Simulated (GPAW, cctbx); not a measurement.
# How far are the atoms of SrRePdPbO6 from free atoms?

Aim: compute the bonding part of the density of SrRePdPbO6, find which reflections carry it, and see how it biases an ordinary refinement.

The cell comes from substitution in a known structure type and wasn't matched to any measured phase. All numbers below are calculated.

**1. Relax the structure**

The density hangs on the geometry, so cell and atoms are relaxed first, with the symmetry held. The cutoff is set higher than for the density because stress converges slowly with plane waves.

Settings: GPAW 26.7.0, PBE, 900 eV, 3×3×3 k-points, Fermi–Dirac width 0.05 eV, BFGS to 0.03 eV/Å.

```text
cell
1.0
     0.000000000    4.070000000    4.070000000
     4.070000000    0.000000000    4.070000000
     4.070000000    4.070000000    0.000000000
Pb Re Pd Sr O
1 1 1 1 6
Direct
0.750000000 0.750000000 0.750000000
0.500000000 0.500000000 0.500000000
0.000000000 0.000000000 0.000000000
0.250000000 0.250000000 0.250000000
0.253200000 0.253200000 0.746800000
0.746800000 0.746800000 0.253200000
0.253200000 0.746800000 0.253200000
0.746800000 0.253200000 0.746800000
0.253200000 0.746800000 0.746800000
0.746800000 0.253200000 0.253200000
```

```console
$ OMP_NUM_THREADS=1 mpirun -n 4 gpaw python run.py > gpaw.log
```

```text
BFGS:    0      -65.213957        2.207021
BFGS:    1      -65.586065        1.694212
BFGS:    2      -65.971652        0.690435
BFGS:    3      -66.026051        0.326510
...
BFGS:    7      -66.103605        0.222666
BFGS:    8      -66.110385        0.074754
BFGS:    9      -66.110978        0.012483
cell  5.8379 5.8379 5.8379  60.00 60.00 60.00
volume 140.685 A^3, largest force 0.012 eV/A, largest stress 0.01 GPa
```

After 9 steps the volume has changed by +4.3 % and the energy by -0.897 eV; the largest stress left is 0.01 GPa. It took 2.9 min on 4 cores of Intel(R) Xeon(R) Platinum 8488C (Sapphire Rapids) (shared host), peak memory 1.8 GiB.

Relaxed structure: F-43m (no. 216), a = 8.2560 Å, b = 8.2560 Å, c = 8.2560 Å, α = 90.00°, β = 90.00°, γ = 90.00°.

| atom | mult. | x | y | z |
| --- | --- | --- | --- | --- |
| Pb1 | 4 | 1/4 | 3/4 | 3/4 |
| Re1 | 4 | 1/2 | 0 | 0 |
| Pd1 | 4 | 0 | 0 | 0 |
| Sr1 | 4 | 1/4 | 1/4 | 3/4 |
| O1 | 24 | 1/2 | 0.2300 | 0 |

**2. Density and charge transfer**

X-rays see the whole electron density, so the PAW density is rebuilt with its core regions. Subtracting spherical free atoms from the same code cancels the cores and leaves the deformation density Δρ, the part due to bonding.

Settings: PBE, 550 eV, 4×4×4 k-points, Fermi–Dirac width 0.05 eV; primitive cell of 10 atoms.

```console
$ OMP_NUM_THREADS=1 mpirun -n 4 gpaw python run.py > gpaw.log
```

```text
|iter:   1|       0s |  -81.968342 | +0.36 |       |
|iter:   2|       1s |  -74.062263 | -0.53 | -0.81 |
|iter:   3|       2s |  -70.169472 | -1.23 | -0.96 |
...
|iter:  16|      11s |  -64.997674c| -6.82 | -5.52c|
|iter:  17|      12s |  -64.997675c| -7.33 | -5.74c|
|iter:  18|      12s |  -64.997675c| -7.59c| -6.15c|
```

```text
grid (64, 64, 64)  electrons 289.000  moved by bonding 2.783 e
deformation density beyond 0.5 A of the nuclei: max 0.287, min -0.414 e/A^3
atom        x       y       z   Voronoi charge  moment
Pb1    0.2500  0.2500  0.2500      0.555       0.00
Re2    0.5000  0.5000  0.5000      0.653       0.00
Pd3    0.0000  0.0000  0.0000      0.539       0.00
Sr4    0.7500  0.7500  0.7500      0.221       0.00
O 5    0.7300  0.2700  0.7300     -0.328       0.00
O 6    0.2700  0.7300  0.2700     -0.328       0.00
O 7    0.2700  0.2700  0.7300     -0.328       0.00
O 8    0.7300  0.7300  0.2700     -0.328       0.00
O 9    0.2700  0.7300  0.7300     -0.328       0.00
O 10   0.7300  0.2700  0.2700     -0.328       0.00
mean inner potential of superposed free atoms 19.711 V
total magnetic moment 0.000 muB
```

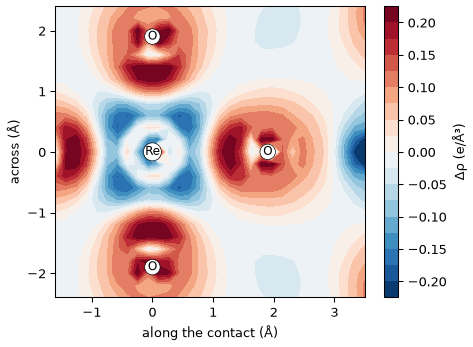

Deformation density in a plane through the shortest contact of the Re atom at the origin; red gains electrons, blue loses them.

O gains most (-0.33 e) and Re loses most (+0.65 e); O is the most electronegative element, but the order of the others doesn't follow electronegativity. Such charges fall far short of formal ones, since overlapping free atoms already put density on their neighbours. Along the shortest contact from the Re atom at the map's origin, Re–O at 1.90 Å, Δρ is +0.07 e/Å³ at the midpoint and highest, +0.28, 1.29 Å from Re (points within 0.5 Å of a nucleus left out): little sits at the middle, as in a polar contact, whose build-up shifts to the more electronegative atom. At the midpoints of other shortest contacts it is -0.03 (Pd–O, 2.23 Å), -0.03 (O–O, 2.69 Å), -0.02 (Pb–O, 2.92 Å) and -0.01 (Sr–O, 2.92 Å) e/Å³. Point values carry grid noise of about 0.01 e/Å³. The run needed 18 iterations, 24 s.

**3. From the density to structure factors**

The Fourier components of Δρ, added to those of the free atoms, give the static X-ray structure factors; the Mott–Bethe relation turns them into the Fourier components V of the potential that fast electrons feel.

```text
static structure factors of the conventional cell: F in electrons, V (Mott-Bethe) in volts
   h  k  l      d  |F| table  |F| free   |F| DFT   change   |V| free  |V| DFT  change %
   1  1  1  4.7666   216.762   216.430   216.133   -0.296     1.705    1.686     -1.1
   0  2  0  4.1280    64.906    64.122    65.158    1.036     0.817    0.674    -17.6
   0  2  2  2.9189   784.822   784.525   780.412   -4.113     8.293    8.578      3.4
   1  3  1  2.4893   186.442   186.428   186.397   -0.030     1.028    1.029      0.1
   2  2  2  2.3833   122.968   122.406   129.895    7.490     2.756    2.409    -12.6
   0  4  0  2.0640   870.852   869.618   872.758    3.140     9.662    9.553     -1.1
   1  3  3  1.8941   168.119   167.961   167.651   -0.310     0.804    0.796     -1.0
   0  4  2  1.8461    34.530    33.945    33.967    0.022     0.781    0.781     -0.1
   2  4  2  1.6852   669.692   669.314   668.778   -0.536     5.246    5.259      0.2
   3  3  3  1.5889   154.942   154.711   154.229   -0.482     0.806    0.791     -1.8
   1  5  1  1.5889   188.165   187.765   188.596    0.831     1.184    1.165     -1.6
   0  4  4  1.4595   742.249   741.911   742.319    0.409     6.909    6.902     -0.1
   1  5  3  1.3955   170.732   170.401   170.630    0.228     0.846    0.842     -0.4
   2  4  4  1.3760    20.175    20.043    20.065    0.022     0.526    0.526     -0.1
```

The largest X-ray change is +7.49 e on 222, 6.1 % of |F|. For electrons V goes as (Z − F)/g², so a change of F counts against Z − F, which is small at low angle and wherever the atoms' terms cancel: |V| of 020 moves by -17.6 % (0.82 to 0.67 V) against +1.6 % in |F|. The tabulated Hartree–Fock atoms differ from the free DFT atoms by up to 1.23 e, so the choice of reference atom matters too.

**4. How cheap can the run be?**

Cutoff and k-mesh: one is changed at a time, to find what the result needs.

```
         run  ΔF 222 (e)  ΔF 022 (e)  ΔF 040 (e)  q(O) (e)  moved (e)  time
550 eV 4×4×4      +7.490      -4.113      +3.140    -0.328      2.783  24 s
250 eV 4×4×4      +3.860      -3.085      -0.832    -0.291      4.017  14 s
350 eV 4×4×4      +6.647      -3.881      +2.232    -0.318      3.043  19 s
750 eV 4×4×4      +7.519      -4.123      +3.173    -0.329      2.765  44 s
550 eV 2×2×2      +7.466      -4.168      +3.127    -0.327      2.800  16 s
550 eV 3×3×3      +7.480      -4.147      +3.099    -0.327      2.780  20 s
```

Within 0.15 e of the base on all three: 550 eV 2×2×2, 550 eV 3×3×3 and 750 eV 4×4×4. The largest error, 3.972 e, comes with 250 eV 4×4×4. The moved charge is off by up to 44 % among these runs. Times are from shared hosts.

**5. What a spherical-atom refinement makes of it**

Routine crystallography fits spherical atoms. To see the bias, intensities are simulated from tabulated atoms plus the DFT change ΔF, so that bonding alone can misfit (4692 reflections of the full sphere, merged to the counts below, to 0.5 Å, 0.5 % proportional noise plus counting noise, assumed isotropic U as listed, Δρ smeared by the mean U) and refined with cctbx over different ranges.

| range | data | R1 | GooF | U Pb1 (true 0.0028) | U Re1 (true 0.0029) | U Pd1 (true 0.0035) | U Sr1 (true 0.0038) | largest shift (Å) | Δρ max, min (e/Å³) |
| --- | --- | --- | --- | --- | --- | --- | --- | --- | --- |
| all data | 280 | 0.0030 | 1.32 | 0.0028 | 0.0028 | 0.0037 | 0.0037 | 0.0003 | 0.26, -0.47 |
| low resolution, d > 0.84 | 70 | 0.0033 | 2.07 | 0.0025 | 0.0032 | 0.0026 | 0.0045 | 0.0032 | 0.18, -0.17 |
| high order, d < 0.75 | 184 | 0.0029 | 0.97 | 0.0028 | 0.0028 | 0.0037 | 0.0036 | 0.0001 | 0.24, -0.32 |
| occupancies free, d > 0.7 | 118 | 0.0028 | 1.34 | 0.0029 | 0.0027 | 0.0036 | 0.0037 | 0.0014 | 0.14, -0.17 |

With all data GooF is 1.32, so the misfit of spherical atoms stands above the noise; the top residual peak lies 0.59 Å from O and 1.31 Å from Re. No U is off by more than 3 s.u. at low resolution. With Pb1 held at 1 and the scale free, the other occupancies refine to Re1 1.002(0.009), Pd1 0.995(0.007), Sr1 1.004(0.012) and O1 1.045(0.006), on sites that are all full: they absorb part of the misfit, and only ratios to the fixed site mean anything.

**6. Answer**

Bonding moves 2.78 e in the primitive cell of SrRePdPbO6 and changes the structure factors of the conventional cell in the table above by at most 7.49 e (222, 6.1 %). The shortest bond, Re–O, has Δρ = +0.07 e/Å³ at its midpoint, low for a shared bond; with the charge transfer this is a polar contact. Within 0.15 e of the base on all three: 550 eV 2×2×2, 550 eV 3×3×3 and 750 eV 4×4×4. The largest error, 3.972 e, comes with 250 eV 4×4×4. The moved charge is off by up to 44 % among these runs. With all data GooF is 1.32, so the misfit of spherical atoms stands above the noise. Limits: static density, frozen cores, no spin–orbit coupling.

[Outputs are excerpts: Python notices, other lines and further rows are left out; steps that failed or that the build refused (PBEsol, TPSS) are not shown.]

[Logs are printed without paths, hosts, clocks, repeated set-up lines and the standing remarks that a program may print on its own settings, such as how far it seeks lower states.]
